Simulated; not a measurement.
# TiNbAs6: from a guess to a relaxed structure, part 2 of 3

Where does this trial cell of TiNbAs6 go when cell and atoms are let free?

DFT PBE, scalar-relativistic, plane waves, PAW. Earlier steps stand in the parts before.

## Step 3: Coarse relaxation

Contents of input.yaml:

```yaml
crystal:
  lattice:
    - [0.0, 5.0420302, 5.0420302]
    - [5.0420302, 0.0, 5.0420302]
    - [5.0420302, 5.0420302, 0.0]
  atoms:
    - { symbol: Ti, position: [0.5, 0.5, 0.5] }
    - { symbol: Nb, position: [0.0, 0.0, 0.0] }
    - { symbol: As, position: [0.75, 0.25, 0.25] }
    - { symbol: As, position: [0.25, 0.75, 0.75] }
    - { symbol: As, position: [0.25, 0.75, 0.25] }
    - { symbol: As, position: [0.75, 0.25, 0.75] }
    - { symbol: As, position: [0.25, 0.25, 0.75] }
    - { symbol: As, position: [0.75, 0.75, 0.25] }
basis:
  ecutwfc: 420
kpoints:
  mp_grid: { grid: [4, 4, 4] }
hamiltonian:
  xc: pbe
scf:
  occupations: { method: gaussian, width: 0.1 }
  lower_state_search: "off"
output:
  forces: true
  stress: true
  eigenvalues: true
relax:
  adjacent_minimum: "off"
  f_tol: 0.04
  max_steps: 70
  cell: { stress_tol: 0.4 }
```

Launch:

```
$ dft run input.yaml --threads 1 --pin off --max-ram 2048MiB --backend cpu --events-out ev --progress --plain --runs-dir out
```

What it wrote:

```text
Warning: RAYON_NUM_THREADS=1 ignored (pool sized by the plan → 1); use --threads N
Engine: dft, aarch64-unknown-linux-gnu
Pseudopotentials: kind: paw
Pseudopotential: Ti, paw, valence charge 12, recommended cutoff 420 eV (normal), Ti.paw
Pseudopotential: Nb, paw, valence charge 13, recommended cutoff 420 eV (normal), Nb.paw
Pseudopotential: As, paw, valence charge 15, recommended cutoff 420 eV (normal), As.paw
Functional definition: PBE
  parameter kappa = 0.804
  parameter beta = 0.06672455060314922
  exchange = pbe_x(kappa = kappa, mu = beta*pi^2/3)
  correlation = pbe_c(beta = beta)
Crystal: 8 atoms, lattice volume = 256.358 Å³
Basis set: ecut = 420 eV, 5029 PW (Γ), exchange–correlation on 96×96×96 points (8 copies of the dense FFT grid, shifted against one another)
Bands: 69, of which v1, the nominal top of the filled ones, is band 58 counted from 1 (57 counted from 0)
Symmetry: 48 space group operations
Space group: Fm-3m (ITA 225), of the structure as read, at distance tolerance 6.4e-5 Å
k-points: 8 of 64
Non-local potential: Ti, projectors of the file, l = 0: 3, l = 1: 2, l = 2: 3, l = 3: 1
Non-local potential: Nb, projectors of the file, l = 0: 3, l = 1: 2, l = 2: 2, l = 3: 1
Non-local potential: As, projectors of the file, l = 0: 2, l = 1: 2, l = 2: 3, l = 3: 1
PAW form: soft (Blöchl's): semilocal exchange-correlation on the pseudo side does not see the compensation charge
PAW one-centre angular grid: Ti, 590 points (default); XC on 64 Gauss nodes
PAW one-centre angular grid: Nb, 590 points (default); XC on 64 Gauss nodes
PAW one-centre angular grid: As, 590 points (default); XC on 64 Gauss nodes
Initial density: superposition of atomic densities (neutral atoms: chi_scale 0, normalization atom), corrected by the library's trained network
Initial wavefunctions: pseudopotential atomic-orbital guess
Functional: x = pbe(κ = 0.804, μ = 0.2195149727645171), c = pbe(β = 0.06672455060314922)
SCF iter   1: F=—  HF=-36186.710935 eV  |F-HF|=—  |Δ(HF+E_count)|=         —  Δρ=3.71e-3  dr2=5.26e-2  ethr=1.77e-3  ⟨swp⟩=6.0  Hψ=2173  notcnv=0
preconditioner: auto → LDOS  [metal: Δε(μ)=0.026 eV  Ē_g=6.321 eV  σ=0.100 eV  W_gap=0.14  n_scr=58 (ndim 8)  ℏωp=14.5 eV  f_vac=0.219  D(μ)=9.57/eV (n_scr^D=64)  β→1.0]
SCF iter   2: F=—  HF=-36186.712824 eV  |F-HF|=—  |Δ(HF+E_count)|=   1.89e-3  Δρ=3.18e-3  dr2=4.17e-2  ethr=4.57e-5  ⟨swp⟩=2.0  Hψ=1141  notcnv=0  defer=32
SCF iter   3: F=—  HF=-36186.708635 eV  |F-HF|=—  |Δ(HF+E_count)|=   4.19e-3  Δρ=4.03e-4  dr2=6.81e-4  ethr=3.63e-5  ⟨swp⟩=2.0  Hψ=755  notcnv=0  defer=32
SCF iter   4: F=—  HF=-36186.708826 eV  |F-HF|=—  |Δ(HF+E_count)|=   1.91e-4  Δρ=1.06e-4  dr2=1.00e-4  ethr=5.93e-7  ⟨swp⟩=2.0  Hψ=620  notcnv=0  defer=32
SCF iter   5: F=—  HF=-36186.708822 eV  |F-HF|=—  |Δ(HF+E_count)|=   4.03e-6  Δρ=5.34e-5  dr2=1.09e-5  ethr=8.71e-8  ⟨swp⟩=2.0  Hψ=634  notcnv=0  defer=32
SCF iter   6: F=—  HF=-36186.708753 eV  |F-HF|=—  |Δ(HF+E_count)|=   6.89e-5  Δρ=1.09e-5  dr2=4.26e-7  ethr=9.50e-9  ⟨swp⟩=2.0  Hψ=647  notcnv=0  defer=32
SCF iter   7: F=-36186.708753 eV  HF=-36186.708753 eV  |F-HF|=1.15e-7  |Δ(HF+E_count)|=   1.11e-7  Δρ=4.85e-6  dr2=6.46e-8  ethr=8.70e-11  ⟨swp⟩=10.1  Hψ=2430  notcnv=0
SCF 1 converged in 7 iterations: F = -36186.708753 eV  dr2 = 6.46e-8
relax step   1: F+E_penalty+E_count = -36186.70875288 eV  Δ(F+E_penalty+E_count) = +0.000e0 eV  max|allowed force component| = 5.013e-1 eV/Å  Δτ_max = 0.0000 Å  P = -2.503 GPa  Ω = 256.358 Å³  (7 SCF iters, dr2 threshold 1.00e-7 eV, accepted)
Crystal: 8 atoms, lattice volume = 239.293 Å³
Basis set: ecut = 420 eV, 4645 PW (Γ), exchange–correlation on 96×96×96 points (8 copies of the dense FFT grid, shifted against one another)
Initial density: handed on by an earlier stage of this run
Initial wavefunctions: those handed on with the density
iter 1 solved again at ethr=1.73e-3 eV; its pass at ethr=3.10e-3 eV (dr2=1.99e0 eV) is discarded
SCF iter   1: F=—  HF=-36187.038651 eV  |F-HF|=—  |Δ(HF+E_count)|=         —  Δρ=1.81e-2  dr2=1.99e0  ethr=1.73e-3  ⟨swp⟩=1.0  Hψ=2601  notcnv=0
preconditioner: auto → LDOS  [metal: Δε(μ)=0.017 eV  Ē_g=6.512 eV  σ=0.100 eV  W_gap=0.10  n_scr=58 (ndim 8)  ℏωp=15.0 eV  f_vac=0.193  D(μ)=12.23/eV (n_scr^D=112)  β→1.0]
SCF iter   2: F=—  HF=-36186.862075 eV  |F-HF|=—  |Δ(HF+E_count)|=   1.77e-1  Δρ=4.67e-3  dr2=1.00e-1  ethr=1.73e-3  ⟨swp⟩=2.4  Hψ=671  notcnv=0
SCF iter   3: F=—  HF=-36186.861260 eV  |F-HF|=—  |Δ(HF+E_count)|=   8.15e-4  Δρ=1.06e-3  dr2=6.35e-3  ethr=8.72e-5  ⟨swp⟩=2.4  Hψ=735  notcnv=0
SCF iter   4: F=—  HF=-36186.860794 eV  |F-HF|=—  |Δ(HF+E_count)|=   4.66e-4  Δρ=5.24e-4  dr2=1.57e-3  ethr=5.52e-6  ⟨swp⟩=2.0  Hψ=995  notcnv=0
SCF iter   5: F=—  HF=-36186.860676 eV  |F-HF|=—  |Δ(HF+E_count)|=   1.18e-4  Δρ=2.12e-4  dr2=2.46e-4  ethr=1.37e-6  ⟨swp⟩=1.9  Hψ=583  notcnv=0
SCF iter   6: F=—  HF=-36186.860586 eV  |F-HF|=—  |Δ(HF+E_count)|=   8.98e-5  Δρ=4.10e-5  dr2=8.53e-6  ethr=2.14e-7  ⟨swp⟩=1.9  Hψ=594  notcnv=0
SCF iter   7: F=-36186.860585 eV  HF=-36186.860586 eV  |F-HF|=8.05e-7  |Δ(HF+E_count)|=   1.44e-8  Δρ=1.16e-5  dr2=7.88e-7  ethr=6.96e-10  ⟨swp⟩=7.2  Hψ=2337  notcnv=0
SCF 2 converged in 7 iterations: F = -36186.860585 eV  dr2 = 7.88e-7
relax step   2: F+E_penalty+E_count = -36186.86058549 eV  Δ(F+E_penalty+E_count) = -1.518e-1 eV  max|allowed force component| = 1.870e-1 eV/Å  Δτ_max = 0.0464 Å  P = +0.905 GPa  Ω = 239.293 Å³  energy of the carried Pulay correction = +1.615e-3 eV  (7 SCF iters, dr2 threshold 8.00e-7 eV, accepted)
Crystal: 8 atoms, lattice volume = 243.582 Å³
Basis set: ecut = 420 eV, 4693 PW (Γ), exchange–correlation on 96×96×96 points (8 copies of the dense FFT grid, shifted against one another)
iter 1 solved again at ethr=1.03e-4 eV; its pass at ethr=3.10e-3 eV (dr2=1.19e-1 eV) is discarded
SCF iter   1: F=—  HF=-36186.889280 eV  |F-HF|=—  |Δ(HF+E_count)|=         —  Δρ=4.26e-3  dr2=1.16e-1  ethr=1.03e-4  ⟨swp⟩=1.0  Hψ=2288  notcnv=0
preconditioner: auto → LDOS  [metal: Δε(μ)=0.056 eV  Ē_g=6.523 eV  σ=0.100 eV  W_gap=0.30  n_scr=58 (ndim 8)  ℏωp=14.9 eV  f_vac=0.205  D(μ)=9.92/eV (n_scr^D=64)  β→1.0]
SCF iter   2: F=—  HF=-36186.879693 eV  |F-HF|=—  |Δ(HF+E_count)|=   9.59e-3  Δρ=2.76e-3  dr2=3.90e-2  ethr=1.01e-4  ⟨swp⟩=2.4  Hψ=752  notcnv=0
SCF iter   3: F=—  HF=-36186.876308 eV  |F-HF|=—  |Δ(HF+E_count)|=   3.39e-3  Δρ=4.29e-4  dr2=1.06e-3  ethr=3.39e-5  ⟨swp⟩=2.0  Hψ=731  notcnv=0
SCF iter   4: F=—  HF=-36186.876263 eV  |F-HF|=—  |Δ(HF+E_count)|=   4.44e-5  Δρ=7.66e-5  dr2=2.70e-5  ethr=9.23e-7  ⟨swp⟩=2.0  Hψ=609  notcnv=0
SCF iter   5: F=—  HF=-36186.876191 eV  |F-HF|=—  |Δ(HF+E_count)|=   7.21e-5  Δρ=5.21e-5  dr2=7.93e-6  ethr=2.35e-8  ⟨swp⟩=2.0  Hψ=1015  notcnv=0
SCF iter   6: F=-36186.876190 eV  HF=-36186.876190 eV  |F-HF|=2.07e-7  |Δ(HF+E_count)|=   7.74e-7  Δρ=1.09e-5  dr2=5.56e-7  ethr=6.96e-10  ⟨swp⟩=2.8  Hψ=2061  notcnv=0
the search or the solves at the SCF's close seem to have found levels that the self-consistency loop had missed (the run counts 2). By its estimate they hold under 1e-12 electrons; where the run keeps them, the occupations were computed again with them
SCF 3 converged in 6 iterations: F = -36186.876190 eV  dr2 = 5.56e-7
relax step   3: F+E_penalty+E_count = -36186.87619014 eV  Δ(F+E_penalty+E_count) = -1.560e-2 eV  max|allowed force component| = 3.076e-2 eV/Å  Δτ_max = 0.0125 Å  P = -0.105 GPa  Ω = 243.582 Å³  energy of the carried Pulay correction = +1.199e-3 eV  (6 SCF iters, dr2 threshold 8.00e-7 eV, accepted)
Initial wavefunctions: pseudopotential atomic-orbital guess (no wavefunctions were taken with the density)
iter 1 solved again at ethr=2.72e-8 eV; its pass at ethr=3.10e-3 eV (dr2=3.13e-5 eV) is discarded
SCF iter   1: F=—  HF=-36186.875086 eV  |F-HF|=—  |Δ(HF+E_count)|=         —  Δρ=4.03e-5  dr2=1.26e-6  ethr=2.72e-8  ⟨swp⟩=3.9  Hψ=3548  notcnv=0
preconditioner: auto → LDOS  [metal: Δε(μ)=0.048 eV  Ē_g=6.501 eV  σ=0.100 eV  W_gap=0.26  n_scr=58 (ndim 8)  ℏωp=14.9 eV  f_vac=0.203  D(μ)=10.01/eV (n_scr^D=64)  β→1.0]
SCF iter   2: F=—  HF=-36186.875012 eV  |F-HF|=—  |Δ(HF+E_count)|=   7.46e-5  Δρ=1.36e-5  dr2=8.03e-7  ethr=1.10e-9  ⟨swp⟩=2.0  Hψ=1013  notcnv=0
SCF iter   3: F=—  HF=-36186.875011 eV  |F-HF|=—  |Δ(HF+E_count)|=   6.59e-7  Δρ=3.89e-6  dr2=4.73e-8  ethr=6.98e-10  ⟨swp⟩=2.0  Hψ=997  notcnv=0
SCF iter   4: F=—  HF=-36186.875011 eV  |F-HF|=—  |Δ(HF+E_count)|=   3.54e-9  Δρ=1.91e-6  dr2=1.46e-8  ethr=4.12e-11  ⟨swp⟩=2.0  Hψ=994  notcnv=0
SCF iter   5: F=-36186.875011 eV  HF=-36186.875011 eV  |F-HF|=7.28e-10  |Δ(HF+E_count)|=   1.99e-9  Δρ=7.90e-7  dr2=3.05e-9  ethr=4.45e-12  ⟨swp⟩=4.5  Hψ=1728  notcnv=0
SCF 4 converged in 5 iterations: F = -36186.875011 eV  dr2 = 3.05e-9
relax step   4: F+E_penalty+E_count = -36186.87501086 eV  Δ(F+E_penalty+E_count) = +1.179e-3 eV  max|allowed force component| = 3.059e-2 eV/Å  Δτ_max = 0.0000 Å  P = -0.106 GPa  Ω = 243.582 Å³  stress off target by 1.06e-1 GPa  SCF on the basis re-selected at this cell (its energy is not comparable with the rows above)  (5 SCF iters)
basis re-selected at this cell: Δ(F+E_penalty+E_count) = +1.179e-3 eV, ΔP = -0.001 GPa vs the last step (what re-selecting the basis moved, of the pressure what is left beyond the Pulay correction that the steps carried, after the strain that the cell walked since its last selection, with what the two solves' SCF thresholds leave and, on support functions, any second-order correction that the steps lacked; it is no measure of the basis error at this ecutwfc). This SCF's stress stands 1.06e-1 GPa from its target on what of the cell is left free (relax.cell.stress_tol is 4.00e-1 GPa) and its largest allowed force component is 3.06e-2 eV/Å (relax.f_tol is 4.00e-2 eV/Å): within both
SCF converged after 5 iterations
Free energy (F): -36186.875011 eV
Harris-Foulkes:  -36186.875011 eV  (|F-HF|=7.28e-10)
Internal energy: -36186.824974 eV  (E = F + TS)
E sigma→0 (E₀):  -36186.849992 eV
Entropy (-TS):   -0.050037 eV (-6.255 meV/atom)
Fermi energy:    5.971232 eV
--- Per-component energies (eV) ---
  E_band       = -2235.157347
  E_kinetic    = 1277.289305
  E_local      = -16557.948230  (includes V_loc(G=0)·N_el)
  E_nonlocal   = -3899.910664
  E_hartree    = 8313.546196
  E_xc         = -742.764059
  E_vxc        = -802.396381  (∫ρ·V_xc dr)
  E_paw        = -15127.819890  (= ΣΔE_a)
  E_vpaw       = 1120.709740  (= ΣTr[D̂ρ^β])
  E_aug_tail   = 0.000165  (compensation charges beyond the density's cutoff)
  E_ewald      = -9449.217797
  E_smearing   = -0.050037  (= −TS)
  E_closure    = -0.000000  (closes the sum)
  Σ components = -36186.875011   (vs F -36186.875011, Δ=0.00e0)
--- Forces (eV/Å), atoms counted from 1 ---
  atom   1  Ti    -0.00000000    -0.00000000    -0.00000000
  atom   2  Nb     0.00000000     0.00000000    -0.00000000
  atom   3  As     0.03058910     0.00000000     0.00000000
  atom   4  As    -0.03058910    -0.00000000    -0.00000000
  atom   5  As     0.00000000     0.03058910     0.00000000
  atom   6  As    -0.00000000    -0.03058910    -0.00000000
  atom   7  As     0.00000000     0.00000000     0.03058910
  atom   8  As     0.00000000    -0.00000000    -0.03058910
  max |Σ_I F_I| component: 7.37e-18 eV/Å
--- Stress (GPa, compression-positive) ---
       -0.106156      -0.000000       0.000000
        0.000000      -0.106156       0.000000
        0.000000       0.000000      -0.106156
  P = ⅓ Tr σ = -0.1062 GPa (-1.062 kbar)
--- Band table (eV; the first three rows and the last of 8) ---
  k-point 0: bands = ["-50.5494", "-48.8638", "-29.6774", "-29.6770", "-29.6770", "-29.6758", "-29.6758", "-29.6758", "-29.6755", "-29.6755", "-29.6755", "-29.6750", "-29.6750", "-29.6725", "-29.5570", "-29.5570", "-29.5570", "-29.5482", "-29.5482", "-29.5482", "-29.5420", "-29.5420", "-29.5420", "-29.5381", "-29.5381", "-29.5381", "-29.5380", "-29.5380", "-29.5380", "-29.5258", "-29.5258", "-29.5242", "-26.8687", "-26.8687", "-26.8687", "-25.0143", "-25.0143", "-25.0143", "-5.6849", "-3.9182", "-3.9182", "-3.9182", "-3.8231", "-3.8231", "1.0606", "2.4516", "2.4516", "2.4516", "3.1533", "3.1533", "3.1812", "3.1812", "3.1812", "6.1825", "6.1825", "6.1825", "6.3024", "6.3024", "6.3024", "7.4924", "7.4924", "7.4924", "8.1903", "8.1903", "8.1903", "8.2739", "8.2739", "8.6411", "8.6411"]
  k-point 1: bands = ["-50.5494", "-48.8638", "-29.6772", "-29.6768", "-29.6768", "-29.6760", "-29.6757", "-29.6757", "-29.6757", "-29.6757", "-29.6751", "-29.6751", "-29.6751", "-29.6729", "-29.5539", "-29.5536", "-29.5536", "-29.5479", "-29.5475", "-29.5475", "-29.5425", "-29.5425", "-29.5414", "-29.5391", "-29.5391", "-29.5386", "-29.5379", "-29.5375", "-29.5375", "-29.5290", "-29.5290", "-29.5277", "-26.8686", "-26.8686", "-26.8686", "-25.0144", "-25.0143", "-25.0143", "-5.4948", "-4.2843", "-3.9655", "-3.9655", "-3.7914", "-3.7914", "1.5722", "2.7140", "2.7140", "2.7215", "2.9146", "3.0694", "3.0694", "3.5043", "3.5043", "5.0218", "5.0218", "5.4875", "6.5096", "6.7526", "6.7526", "7.3528", "7.3528", "7.4439", "7.5942", "7.5942", "7.8103", "8.3584", "8.4755", "8.4755", "9.3123"]
  k-point 2: bands = ["-50.5494", "-48.8638", "-29.6767", "-29.6765", "-29.6763", "-29.6763", "-29.6761", "-29.6761", "-29.6755", "-29.6755", "-29.6754", "-29.6754", "-29.6742", "-29.6737", "-29.5495", "-29.5483", "-29.5480", "-29.5480", "-29.5466", "-29.5466", "-29.5432", "-29.5432", "-29.5420", "-29.5420", "-29.5403", "-29.5397", "-29.5357", "-29.5357", "-29.5354", "-29.5342", "-29.5336", "-29.5336", "-26.8685", "-26.8685", "-26.8685", "-25.0144", "-25.0144", "-25.0144", "-5.0027", "-4.9309", "-3.9992", "-3.9992", "-3.7732", "-3.7732", "2.2505", "2.4137", "2.9447", "2.9447", "3.4435", "3.4435", "3.6610", "3.6610", "3.8025", "3.9646", "4.1388", "4.1388", "6.7262", "6.7262", "6.7920", "6.7920", "7.0525", "7.1117", "7.7691", "7.8866", "7.9882", "7.9882", "8.0726", "8.0726", "10.6467"]
  k-point 7: bands = ["-50.5494", "-48.8638", "-29.6766", "-29.6765", "-29.6765", "-29.6762", "-29.6758", "-29.6758", "-29.6755", "-29.6755", "-29.6753", "-29.6752", "-29.6747", "-29.6741", "-29.5520", "-29.5520", "-29.5477", "-29.5472", "-29.5472", "-29.5452", "-29.5438", "-29.5437", "-29.5437", "-29.5424", "-29.5409", "-29.5409", "-29.5395", "-29.5395", "-29.5357", "-29.5338", "-29.5258", "-29.5246", "-26.8687", "-26.8687", "-26.8685", "-25.0144", "-25.0144", "-25.0144", "-4.9745", "-4.8139", "-4.0456", "-4.0456", "-3.9107", "-3.7703", "2.1306", "2.5732", "2.8977", "2.8977", "3.0891", "3.6192", "3.9148", "3.9148", "3.9216", "4.2462", "5.1335", "5.1335", "5.3576", "5.3576", "5.8729", "5.8824", "6.9504", "6.9504", "8.1883", "8.1883", "8.6452", "8.6452", "8.7611", "8.8713", "8.9376"]
--- Relaxed structure (3 steps of the walk, 3 accepted, 1 SCFs on fresh bases) ---
  F+E_penalty+E_count = -36186.87501086 eV   max|allowed force component| = 3.059e-2 eV/Å   (the final SCF, on the basis selected at the relaxed cell)
  cell:  # Å, volume = 243.5825 Å³
    - [1.006335976496879e-33, 4.956845252914784, 4.956845252914784]
    - [4.956845252914784, 6.241830740297098e-34, 4.956845252914784]
    - [4.956845252914784, 4.956845252914784, 2.038148813158236e-34]
  atoms:
    - { symbol: Ti, position: [0.5, 0.5, 0.5] }
    - { symbol: Nb, position: [6.450985790320246e-20, 4.0856243338694306e-19, -4.085624333869444e-19] }
    - { symbol: As, position: [0.7466364918225865, 0.25336350817741354, 0.2533635081774135] }
    - { symbol: As, position: [0.2533635081774135, 0.7466364918225865, 0.7466364918225865] }
    - { symbol: As, position: [0.25336350817741354, 0.7466364918225865, 0.2533635081774135] }
    - { symbol: As, position: [0.7466364918225865, 0.2533635081774135, 0.7466364918225865] }
    - { symbol: As, position: [0.25336350817741354, 0.25336350817741354, 0.7466364918225865] }
    - { symbol: As, position: [0.7466364918225865, 0.7466364918225865, 0.2533635081774135] }
```

It took 41 s on 1 thread of Arm Neoverse V1, shared host; peak memory 0.56 GiB.

Relaxation path:

```
step  energy from step 1 (eV/cell)  largest force component (eV/Å)  pressure (GPa)  volume (Å³)
   1                        0.0000                          0.5013           -2.50       256.36
   2                       -0.1518                          0.1870            0.90       239.29
   3                       -0.1674                          0.0308           -0.11       243.58
   4                       -0.1663                          0.0306           -0.11       243.58
```

Step 1 is the start. Step 4 repeats the geometry before it on a plane-wave basis chosen anew for that cell, so its energy need not be comparable with the rows above.

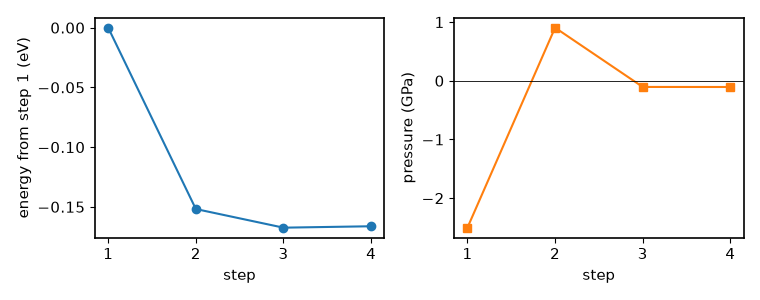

Energy and pressure along the relaxation.

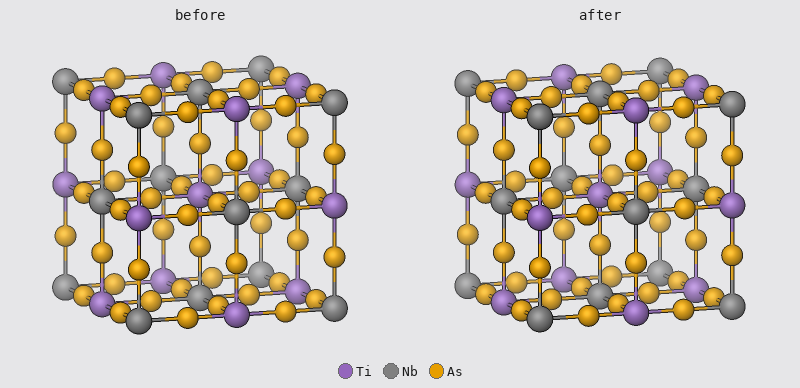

The structure before (left) and after (right) the relaxation, drawn at the same scale.

Lengths and angles in the start's conventional setting:

|  | before | after | change |
| --- | --- | --- | --- |
| a (Å) | 10.084 | 9.914 | -1.7 % |
| b (Å) | 10.084 | 9.914 | -1.7 % |
| c (Å) | 10.084 | 9.914 | -1.7 % |
| volume (Å³/atom) | 32.04 | 30.45 | -5.0 % |
| shortest distance (Å) | 2.521 | 2.445 | -3.0 % |
| space group (0.01 Å) | Fm-3m | Fm-3m | same |

Forces and stress were held to the start's 48 operations: a distortion of lower symmetry was not tested.

## Step 4: Spin check on a coarse mesh

Contents of input.yaml:

```yaml
crystal:
  lattice:
    - [0.0, 4.9568452529, 4.9568452529]
    - [4.9568452529, 0.0, 4.9568452529]
    - [4.9568452529, 4.9568452529, 0.0]
  atoms:
    - { symbol: Ti, position: [0.5, 0.5, 0.5], spin: 1.0 }
    - { symbol: Nb, position: [0.0, 0.0, 0.0], spin: 1.0 }
    - { symbol: As, position: [0.7466364918, 0.2533635082, 0.2533635082] }
    - { symbol: As, position: [0.2533635082, 0.7466364918, 0.7466364918] }
    - { symbol: As, position: [0.2533635082, 0.7466364918, 0.2533635082] }
    - { symbol: As, position: [0.7466364918, 0.2533635082, 0.7466364918] }
    - { symbol: As, position: [0.2533635082, 0.2533635082, 0.7466364918] }
    - { symbol: As, position: [0.7466364918, 0.7466364918, 0.2533635082] }
basis:
  ecutwfc: 420
kpoints:
  mp_grid: { grid: [4, 4, 4] }
hamiltonian:
  xc: pbe
scf:
  occupations: { method: gaussian, width: 0.1 }
  lower_state_search: "off"
output:
  forces: true
  stress: true
  eigenvalues: true
  populations: true
magnetization:
  spin_polarized: true
```

Launch:

```
$ dft run input.yaml --threads 1 --pin off --max-ram 2048MiB --backend cpu --events-out ev --progress --plain --runs-dir out
```

What it wrote (excerpt; [...] marks lines left out):

```text
[...]
SCF converged after 18 iterations
Magnetization: -0.0000 μB (57.5000 up, 57.5000 down)
Absolute magnetization: 0.0000 μB (∫|ρ↑−ρ↓|, with the PAW one-centre terms)
Spin contamination: 0.0000 ħ² per cell (⟨S²⟩ above its minimum at these occupations)
[...]
Free energy (F): -36186.875011 eV
[...]
E sigma→0 (E₀):  -36186.849992 eV
Entropy (-TS):   -0.050037 eV (-6.255 meV/atom)
Fermi energy:    5.971210 eV
[...]
  P = ⅓ Tr σ = -0.1062 GPa (-1.062 kbar)
--- Band table (eV; the first three rows and the last of 16) ---
[...]
--- Löwdin populations: 8 sites ---
  site symbol       q [e]    m [muB]
     0     Ti     11.6028    -0.0000
     1     Nb     12.9576     0.0000
     2     As     15.0304     0.0000
     3     As     15.0304     0.0000
     4     As     15.0304     0.0000
     5     As     15.0304     0.0000
     6     As     15.0304     0.0000
     7     As     15.0304     0.0000
  spilling = 0.002239 (of n_electrons = 115.000000)
```

Wall time 42 s (1 thread of Arm Neoverse V1, shared host); peak memory 0.68 GiB.

By site:

```csv
atom,Löwdin electrons
Ti1,11.60
Nb2,12.96
As3,15.03
As4,15.03
As5,15.03
As6,15.03
As7,15.03
As8,15.03
```

The Löwdin counts miss 0.26 of the 115 electrons, which the atomic orbitals do not span, so they are no charges.

The same cell is solved with trial moments on Nb and Ti. The largest site moment that stays is 0.00 μB and the cell's total 0.00 μB. The workflow keeps spin only above 0.25 μB on a site, so the next run goes without spin.

(Continued in part 3 of 3.)
